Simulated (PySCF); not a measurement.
# fluorobenzene (C₆H₅F): core binding energies at several levels of theory, part 3 of 4

PySCF 2.14.0. Atoms count from 0.

## Step 7: X-ray photoelectron lines: HF, X2C

The job: settings as JSON, then the geometry in Å.

```
{"job": {"kind": "xps", "xc": "HF"}, "charge": 0, "multiplicity": 1}
F     -2.257719    -1.311525    -0.133284
C     -1.145644    -0.576571    -0.136310
C      0.087184    -1.218582    -0.153522
C      1.246556    -0.444581    -0.156600
C      1.168020     0.948057    -0.142541
C     -0.080484     1.569833    -0.125251
C     -1.248904     0.809603    -0.121989
H      0.121494    -2.309447    -0.164424
H      2.221040    -0.938115    -0.169898
H      2.079937     1.548797    -0.145262
H     -0.149384     2.660112    -0.114072
H     -2.237605     1.271759    -0.108644
```

Method: delta-SCF UKS HF, pcX-2 on the ionised atom, pcseg-1 elsewhere, spin-free X2C.

Standard output:

```text
ground state, core basis on atom 0 (F), 154 functions
  cycle   1  E = -329.60030394  |g| = 6.13e-01
  cycle   2  E = -329.68697315  |g| = 3.19e-01
  cycle   3  E = -329.70473640  |g| = 8.33e-02
  cycle   4  E = -329.70660241  |g| = 1.59e-02
  cycle   5  E = -329.70667730  |g| = 4.39e-03
  cycle   6  E = -329.70668484  |g| = 1.73e-03
  cycle   7  E = -329.70668617  |g| = 5.54e-04
  cycle   8  E = -329.70668629  |g| = 1.74e-04
  E(ground) = -329.70668629 Eh
hole in F 1s of atom 0
  cycle   1  E = -303.37022424  |g| = 2.56e+00
  cycle   2  E = -304.03817589  |g| = 1.17e+00
  cycle   3  E = -304.26775539  |g| = 8.90e-02
  cycle   4  E = -304.27021350  |g| = 2.62e-02
  cycle   5  E = -304.27060297  |g| = 1.24e-02
  cycle   6  E = -304.27075834  |g| = 4.77e-03
  cycle   7  E = -304.27078730  |g| = 1.90e-03
  cycle   8  E = -304.27079433  |g| = 1.02e-03
  cycle   9  E = -304.27079823  |g| = 8.53e-04
  cycle  10  E = -304.27080061  |g| = 8.52e-04
  cycle  11  E = -304.27080104  |g| = 8.56e-04
  cycle  12  E = -304.27078687  |g| = 6.57e-04
  cycle  13  E = -304.27077217  |g| = 2.77e-04
  E(ion) = -304.27077217 Eh   <S^2> = 0.7618   hole on atom = 1.000   binding energy = 692.146 eV
ground state, core basis on atom 1 (C), 154 functions
  cycle   1  E = -329.65970054  |g| = 6.23e-02
  cycle   2  E = -329.66012039  |g| = 3.72e-02
  cycle   3  E = -329.66033684  |g| = 3.73e-03
  cycle   4  E = -329.66034178  |g| = 9.60e-04
  cycle   5  E = -329.66034219  |g| = 5.08e-04
  cycle   6  E = -329.66034230  |g| = 1.04e-04
  E(ground) = -329.66034230 Eh
hole in C 1s of atom 1
  cycle   1  E = -318.32250006  |g| = 1.50e+00
  cycle   2  E = -318.55130219  |g| = 1.00e+00
  cycle   3  E = -318.88580823  |g| = 1.68e-01
  cycle   4  E = -318.89896236  |g| = 5.03e-02
  cycle   5  E = -318.90093153  |g| = 2.55e-02
  cycle   6  E = -318.90227528  |g| = 1.69e-02
  cycle   7  E = -318.90340772  |g| = 1.31e-02
  cycle   8  E = -318.90412591  |g| = 1.22e-02
  cycle   9  E = -318.90519499  |g| = 1.17e-02
  cycle  10  E = -318.90651660  |g| = 1.10e-02
  cycle  11  E = -318.90945757  |g| = 7.66e-03
  cycle  12  E = -318.91003214  |g| = 2.48e-03
  cycle  13  E = -318.91003137  |g| = 1.55e-03
  cycle  14  E = -318.91003955  |g| = 1.21e-03
  cycle  15  E = -318.91003981  |g| = 1.06e-03
  cycle  16  E = -318.91005138  |g| = 1.71e-04
  E(ion) = -318.91005138 Eh   <S^2> = 1.3350   hole on atom = 1.000   binding energy = 292.530 eV
ground state, core basis on atom 2 (C), 154 functions
  cycle   1  E = -329.65464064  |g| = 3.11e-02
  cycle   2  E = -329.65478696  |g| = 8.56e-03
  cycle   3  E = -329.65480521  |g| = 4.41e-03
  cycle   4  E = -329.65481046  |g| = 8.33e-04
  cycle   5  E = -329.65481086  |g| = 3.93e-04
  E(ground) = -329.65481086 Eh
hole in C 1s of atom 2
  cycle   1  E = -318.40126051  |g| = 1.50e+00
  cycle   2  E = -318.68006502  |g| = 9.10e-01
  cycle   3  E = -318.96675013  |g| = 1.42e-01
  cycle   4  E = -318.97657270  |g| = 4.17e-02
  cycle   5  E = -318.97796380  |g| = 2.11e-02
  cycle   6  E = -318.97889446  |g| = 1.30e-02
  cycle   7  E = -318.97952654  |g| = 9.39e-03
  cycle   8  E = -318.97988110  |g| = 8.52e-03
  cycle   9  E = -318.98042132  |g| = 7.89e-03
  cycle  10  E = -318.98131466  |g| = 6.92e-03
  cycle  11  E = -318.98247551  |g| = 4.82e-03
  cycle  12  E = -318.98288333  |g| = 1.99e-03
  cycle  13  E = -318.98287708  |g| = 1.56e-03
  cycle  14  E = -318.98290277  |g| = 1.02e-03
  cycle  15  E = -318.98290347  |g| = 8.74e-04
  cycle  16  E = -318.98290878  |g| = 4.86e-04
  E(ion) = -318.98290878 Eh   <S^2> = 1.1331   hole on atom = 1.000   binding energy = 290.397 eV
ground state, core basis on atom 3 (C), 154 functions
  cycle   1  E = -329.65376085  |g| = 2.90e-02
  cycle   2  E = -329.65387393  |g| = 7.49e-03
  cycle   3  E = -329.65388734  |g| = 4.06e-03
  cycle   4  E = -329.65389165  |g| = 6.42e-04
  cycle   5  E = -329.65389187  |g| = 2.96e-04
  E(ground) = -329.65389187 Eh
hole in C 1s of atom 3
  cycle   1  E = -318.39382429  |g| = 1.50e+00
  cycle   2  E = -318.65506132  |g| = 9.36e-01
  cycle   3  E = -318.96058212  |g| = 1.45e-01
  cycle   4  E = -318.97116791  |g| = 4.08e-02
  cycle   5  E = -318.97266671  |g| = 2.24e-02
  cycle   6  E = -318.97376840  |g| = 1.49e-02
  cycle   7  E = -318.97467298  |g| = 1.17e-02
  cycle   8  E = -318.97521857  |g| = 1.10e-02
  cycle   9  E = -318.97594731  |g| = 1.08e-02
  cycle  10  E = -318.97714077  |g| = 1.02e-02
  cycle  11  E = -318.98011942  |g| = 7.06e-03
  cycle  12  E = -318.98024628  |g| = 4.27e-03
  cycle  13  E = -318.98029501  |g| = 4.76e-03
  cycle  14  E = -318.98033748  |g| = 3.06e-03
  cycle  15  E = -318.98045620  |g| = 6.88e-04
  cycle  16  E = -318.98045990  |g| = 3.45e-04
  E(ion) = -318.98045990 Eh   <S^2> = 1.2753   hole on atom = 1.000   binding energy = 290.439 eV
ground state, core basis on atom 4 (C), 154 functions
  cycle   1  E = -329.65390542  |g| = 2.83e-02
  cycle   2  E = -329.65400459  |g| = 6.92e-03
  cycle   3  E = -329.65401605  |g| = 3.84e-03
  cycle   4  E = -329.65402002  |g| = 6.05e-04
  cycle   5  E = -329.65402026  |g| = 2.87e-04
  E(ground) = -329.65402026 Eh
hole in C 1s of atom 4
  cycle   1  E = -318.40382354  |g| = 1.50e+00
  cycle   2  E = -318.67156079  |g| = 9.27e-01
  cycle   3  E = -318.97040977  |g| = 1.44e-01
  cycle   4  E = -318.98068006  |g| = 4.18e-02
  cycle   5  E = -318.98212551  |g| = 2.17e-02
  cycle   6  E = -318.98306270  |g| = 1.38e-02
  cycle   7  E = -318.98374579  |g| = 9.86e-03
  cycle   8  E = -318.98412941  |g| = 8.72e-03
  cycle   9  E = -318.98461878  |g| = 8.05e-03
  cycle  10  E = -318.98548725  |g| = 7.00e-03
  cycle  11  E = -318.98667614  |g| = 4.73e-03
  cycle  12  E = -318.98704066  |g| = 1.52e-03
  cycle  13  E = -318.98704730  |g| = 6.49e-04
  cycle  14  E = -318.98704947  |g| = 2.79e-04
  E(ion) = -318.98704947 Eh   <S^2> = 1.1352   hole on atom = 1.000   binding energy = 290.263 eV
```

It took 26 s on 1 thread of Arm Neoverse V1, shared host; peak memory 0.49 GiB.

Binding energies by hole, beside the orbital energy of the ground state; the difference holds orbital relaxation and, for a density functional, its self-interaction error:

```
     hole  stands for                       environment          ΔSCF (eV)  −ε (eV)   ⟨S²⟩
F1s on F0          F0                     aryl fluorine             692.15    716.7  0.762
C1s on C1          C1  aromatic carbon bearing fluorine  292.53 (doubtful)    308.5  1.335
C1s on C2      C2, C6                       aromatic CH  290.40 (doubtful)    306.2  1.133
C1s on C3      C3, C5                       aromatic CH  290.44 (doubtful)    306.4  1.275
C1s on C4          C4                       aromatic CH  290.26 (doubtful)    306.1  1.135
```

Each hole run stands for the others of its class of like atoms.

Doubtful: the ion did not converge, its hole moved, or its ⟨S²⟩ is well above 0.75.

## Step 8: Core holes by ΔSCF: SCAN, X2C

The job, as its differences from that of step 7:

```diff
@@ -1,2 +1,2 @@
-{"job": {"kind": "xps", "xc": "HF"}, "charge": 0, "multiplicity": 1}
+{"job": {"kind": "xps", "basis": "pcX-1"}, "charge": 0, "multiplicity": 1}
 F     -2.257719    -1.311525    -0.133284
```

Level: delta-SCF UKS SCAN, pcX-1 on the ionised atom, pcseg-1 elsewhere, spin-free X2C.

Standard output:

```text
ground state, core basis on atom 0 (F), 133 functions
  cycle   1  E = -331.38116740  |g| = 5.87e-01
  cycle   2  E = -331.31710650  |g| = 8.34e-01
  cycle   3  E = -331.44231366  |g| = 1.49e-01
  cycle   4  E = -331.44809726  |g| = 4.93e-02
  cycle   5  E = -331.44871461  |g| = 2.01e-02
  cycle   6  E = -331.44881094  |g| = 5.21e-03
  cycle   7  E = -331.44881699  |g| = 1.78e-03
  cycle   8  E = -331.44881643  |g| = 4.24e-04
  E(ground) = -331.45801405 Eh
hole in F 1s of atom 0
  cycle   1  E = -305.08772778  |g| = 2.57e+00
  cycle   2  E = -304.50393943  |g| = 2.33e+00
  cycle   3  E = -305.50599357  |g| = 8.64e-01
  cycle   4  E = -305.72688877  |g| = 6.41e-01
  cycle   5  E = -305.96265681  |g| = 1.22e-01
  cycle   6  E = -305.96642354  |g| = 8.83e-02
  cycle   7  E = -305.97052818  |g| = 8.17e-03
  cycle   8  E = -305.97055629  |g| = 4.06e-03
  cycle   9  E = -305.97056536  |g| = 1.57e-03
  cycle  10  E = -305.97056984  |g| = 1.48e-03
  cycle  11  E = -305.97057268  |g| = 1.15e-03
  cycle  12  E = -305.97056793  |g| = 1.10e-03
  cycle  13  E = -305.97055536  |g| = 9.16e-04
  cycle  14  E = -305.97054007  |g| = 4.95e-04
  E(ion) = -305.98545868 Eh   <S^2> = 0.7569   hole on atom = 1.000   binding energy = 693.144 eV
ground state, core basis on atom 1 (C), 133 functions
  cycle   1  E = -331.45218518  |g| = 3.55e-02
  cycle   2  E = -331.45179954  |g| = 5.12e-02
  cycle   3  E = -331.45236942  |g| = 9.91e-03
  cycle   4  E = -331.45238726  |g| = 6.71e-03
  cycle   5  E = -331.45240090  |g| = 1.16e-03
  cycle   6  E = -331.45239937  |g| = 4.20e-04
  E(ground) = -331.45953624 Eh
hole in C 1s of atom 1
  cycle   1  E = -320.11567478  |g| = 1.51e+00
  cycle   2  E = -318.22369028  |g| = 2.47e+00
  cycle   3  E = -320.44702972  |g| = 6.34e-01
  cycle   4  E = -320.48404915  |g| = 5.74e-01
  cycle   5  E = -320.68678729  |g| = 1.09e-01
  cycle   6  E = -320.69146169  |g| = 3.31e-02
  cycle   7  E = -320.69204728  |g| = 1.39e-02
  cycle   8  E = -320.69222340  |g| = 8.85e-03
  cycle   9  E = -320.69233467  |g| = 6.76e-03
  cycle  10  E = -320.69250567  |g| = 6.39e-03
  cycle  11  E = -320.69265874  |g| = 6.01e-03
  cycle  12  E = -320.69295973  |g| = 4.27e-03
  cycle  13  E = -320.69297337  |g| = 2.76e-03
  cycle  14  E = -320.69297082  |g| = 1.65e-03
  cycle  15  E = -320.69297762  |g| = 6.72e-04
  cycle  16  E = -320.69297859  |g| = 2.29e-04
  E(ion) = -320.70001312 Eh   <S^2> = 0.8457   hole on atom = 1.000   binding energy = 292.782 eV
ground state, core basis on atom 2 (C), 133 functions
  cycle   1  E = -331.45238581  |g| = 4.50e-02
  cycle   2  E = -331.45158285  |g| = 7.10e-02
  cycle   3  E = -331.45280820  |g| = 8.37e-03
  cycle   4  E = -331.45281189  |g| = 7.71e-03
  cycle   5  E = -331.45283042  |g| = 8.44e-04
  cycle   6  E = -331.45283213  |g| = 3.91e-04
  E(ground) = -331.46025035 Eh
hole in C 1s of atom 2
  cycle   1  E = -320.19391428  |g| = 1.51e+00
  cycle   2  E = -319.14171156  |g| = 2.00e+00
  cycle   3  E = -320.57513832  |g| = 5.95e-01
  cycle   4  E = -320.66534615  |g| = 4.23e-01
  cycle   5  E = -320.76758027  |g| = 1.04e-01
  cycle   6  E = -320.77171976  |g| = 4.95e-02
  cycle   7  E = -320.77260867  |g| = 1.22e-02
  cycle   8  E = -320.77270429  |g| = 6.53e-03
  cycle   9  E = -320.77276818  |g| = 4.06e-03
  cycle  10  E = -320.77282668  |g| = 3.85e-03
  cycle  11  E = -320.77287075  |g| = 3.07e-03
  cycle  12  E = -320.77297656  |g| = 2.57e-03
  cycle  13  E = -320.77300500  |g| = 2.06e-03
  cycle  14  E = -320.77301202  |g| = 7.26e-04
  cycle  15  E = -320.77301260  |g| = 4.71e-04
  E(ion) = -320.78035199 Eh   <S^2> = 0.8069   hole on atom = 1.000   binding energy = 290.615 eV
ground state, core basis on atom 3 (C), 133 functions
  cycle   1  E = -331.45215903  |g| = 4.70e-02
  cycle   2  E = -331.45116792  |g| = 7.70e-02
  cycle   3  E = -331.45263560  |g| = 9.39e-03
  cycle   4  E = -331.45264877  |g| = 7.77e-03
  cycle   5  E = -331.45266645  |g| = 8.93e-04
  cycle   6  E = -331.45266530  |g| = 4.55e-04
  E(ground) = -331.45989282 Eh
hole in C 1s of atom 3
  cycle   1  E = -320.18982154  |g| = 1.51e+00
  cycle   2  E = -319.03768067  |g| = 2.03e+00
  cycle   3  E = -320.53508394  |g| = 6.34e-01
  cycle   4  E = -320.65263597  |g| = 4.33e-01
  cycle   5  E = -320.76426642  |g| = 1.07e-01
  cycle   6  E = -320.76883635  |g| = 4.72e-02
  cycle   7  E = -320.76980717  |g| = 1.92e-02
  cycle   8  E = -320.77005232  |g| = 9.64e-03
  cycle   9  E = -320.77017618  |g| = 6.42e-03
  cycle  10  E = -320.77028055  |g| = 5.82e-03
  cycle  11  E = -320.77042173  |g| = 4.74e-03
  cycle  12  E = -320.77060055  |g| = 3.68e-03
  cycle  13  E = -320.77061984  |g| = 2.04e-03
  cycle  14  E = -320.77062062  |g| = 8.67e-04
  cycle  15  E = -320.77062439  |g| = 7.22e-04
  cycle  16  E = -320.77062450  |g| = 2.95e-04
  E(ion) = -320.77764881 Eh   <S^2> = 0.8256   hole on atom = 1.000   binding energy = 290.679 eV
ground state, core basis on atom 4 (C), 133 functions
  cycle   1  E = -331.45178800  |g| = 4.70e-02
  cycle   2  E = -331.45079979  |g| = 7.64e-02
  cycle   3  E = -331.45226506  |g| = 9.34e-03
  cycle   4  E = -331.45227560  |g| = 7.69e-03
  cycle   5  E = -331.45229169  |g| = 5.88e-04
  cycle   6  E = -331.45229190  |g| = 2.53e-04
  E(ground) = -331.45979626 Eh
hole in C 1s of atom 4
  cycle   1  E = -320.19716959  |g| = 1.51e+00
  cycle   2  E = -318.99447071  |g| = 2.06e+00
  cycle   3  E = -320.52688858  |g| = 6.58e-01
  cycle   4  E = -320.66057357  |g| = 4.44e-01
  cycle   5  E = -320.77324376  |g| = 9.68e-02
  cycle   6  E = -320.77713912  |g| = 3.32e-02
  cycle   7  E = -320.77763926  |g| = 1.07e-02
  cycle   8  E = -320.77772890  |g| = 6.77e-03
  cycle   9  E = -320.77778929  |g| = 4.64e-03
  cycle  10  E = -320.77786515  |g| = 4.22e-03
  cycle  11  E = -320.77792655  |g| = 3.38e-03
  cycle  12  E = -320.77805617  |g| = 1.93e-03
  cycle  13  E = -320.77807196  |g| = 1.32e-03
  cycle  14  E = -320.77807418  |g| = 9.23e-04
  cycle  15  E = -320.77807486  |g| = 3.28e-04
  E(ion) = -320.78493990 Eh   <S^2> = 0.8093   hole on atom = 1.000   binding energy = 290.478 eV
```

Wall time 31 s (1 thread of Arm Neoverse V1, shared host); peak memory 0.43 GiB.

The holes in one table. −ε is the ground-state orbital energy:

```
     hole  stands for                       environment  ΔSCF (eV)  −ε (eV)   ⟨S²⟩
F1s on F0          F0                     aryl fluorine     693.14    666.8  0.757
C1s on C1          C1  aromatic carbon bearing fluorine     292.78    276.1  0.846
C1s on C2      C2, C6                       aromatic CH     290.61    274.0  0.807
C1s on C3      C3, C5                       aromatic CH     290.68    274.1  0.826
C1s on C4          C4                       aromatic CH     290.48    273.9  0.809
```

Each hole run stands for the others of its class of like atoms.

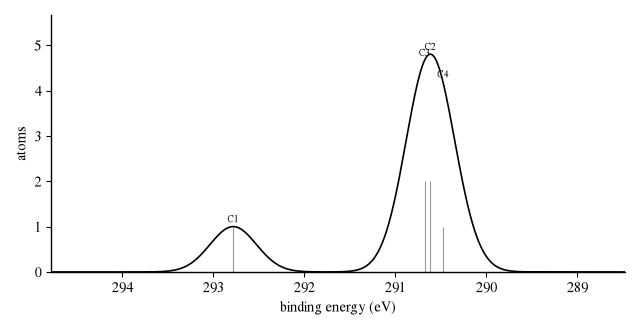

The C1s photoelectron lines, weighted by the number of atoms. Lines are broadened to a width of 0.60 eV (Gaussian).

[end of part 3 of 4]
